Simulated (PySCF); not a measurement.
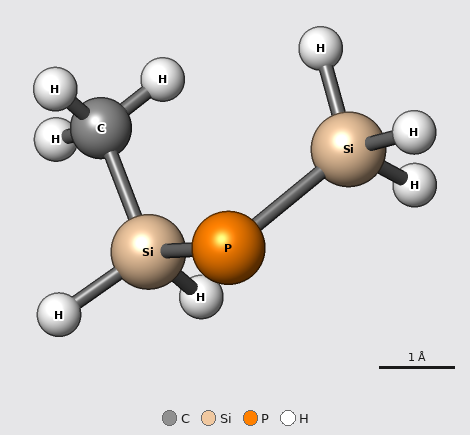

Figure 1. The structure (ball-and-stick view, seen at a tilt). Bond lengths as drawn: C–H 1.09 Å, C–Si 1.91 Å, H–Si 1.47 to 1.48 Å and P–Si 2.16 Å.

CH8PSi2 (charge −1): excited-state calculation

The run: excited-state calculation of CH8PSi2, charge −1, SMILES C[SiH2][P-][SiH3]. Method and program: ADC(2)/6-31G*, RHF (PySCF 2.14.0).

The run did not end well. The geometry comes from this level: GFN2-xTB.

**The input (run.py)**
```python
# C[SiH2][P-][SiH3]
from pyscf import gto, adc

mol = gto.M(
    atom='''
C   -0.722450   1.654630   0.141720
Si  -0.259560   0.219110   1.318470
P    1.520920  -0.918350   0.864840
Si   0.973810  -1.613140  -1.106790
H    0.107460   2.346590   0.030850
H   -1.578420   2.213860   0.511780
H   -0.969480   1.279050  -0.847050
H   -1.528070  -0.544480   1.425310
H   -0.093270   0.836360   2.647570
H    0.695230  -0.582920  -2.131970
H   -0.222540  -2.480230  -1.191400
H    2.076370  -2.410480  -1.663330
''',
    basis='6-31g*',
    charge=-1,
    verbose=3,
    max_memory=40,
    spin=0,
)

calc0 = mol.RHF()
calc0.direct_scf_tol = 1e-05
calc0.max_cycle = 60
calc0.conv_tol = 1e-08
calc0.kernel()

myadc = adc.ADC(calc0, frozen=16)
myadc.method = 'adc(2)'

myadc.method_type = 'ee'
e, vec, osc, x = myadc.kernel(nroots=3)

roots = e * 27.211386
print('root  energy (eV)  strength')
for i, (w, f) in enumerate(zip(roots, osc), 1):
    print('%3d %10.4f %10.5f' % (i, w, f))
```

Command:
```bash
OMP_NUM_THREADS=1 python run.py
```

**What the program printed**
```
SCF not converged.
SCF energy = -961.096705659233
MP2 correlation energy of reference state (a.u.) = -0.39880283
root  energy (eV)  strength
  1     4.8544    0.02697
  2     5.0167    0.04116
  3     5.5109    0.00900
```

**Outcome**

- outcome: not converged
- SCF energy: −961.096706 hartree
- correlation energy: −0.398803 hartree
- basis functions: 84
- HOMO of the SCF reference: −2.34 eV
- LUMO of the SCF reference: 8.37 eV
- lowest excitation: 4.85 eV
- hardware: 1 thread of Arm Neoverse V1, 24 GiB of memory available, shared host
- wall time: 3.4 min
- peak memory: 0.28 GiB

**What went wrong**

The run did not converge. Its last values are not results.
